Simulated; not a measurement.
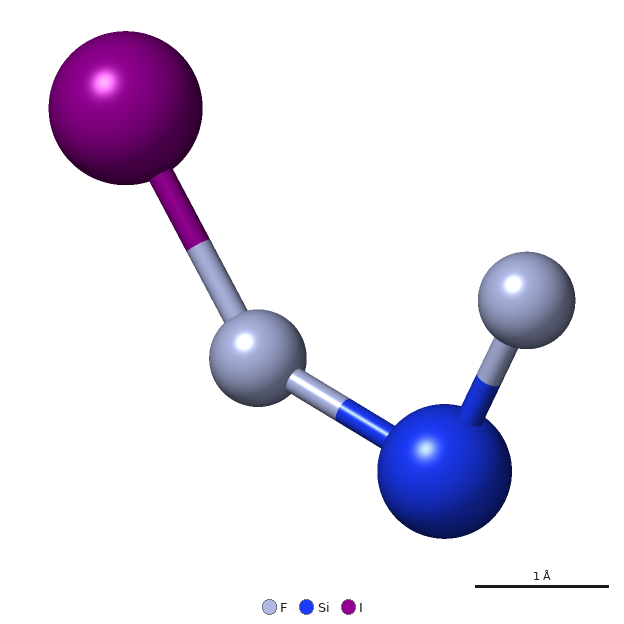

Simulated data, not a measurement (program: the program).

The picture shows a molecular structure as a ball-and-stick model.

Charge +1, singlet.

What does the picture show?

It has 4 atoms: 1 silicon, 1 iodine and 2 fluorine (SiIF₂⁺). The point group is Cs. All atoms lie on one plane. Coordination: 1 Si bent; 1 F bent.

Run time: the run behind this (4 atoms in its input) took 16 s on 2 threads of Intel Xeon Platinum 8488C. The host was shared, and the program was a development build.
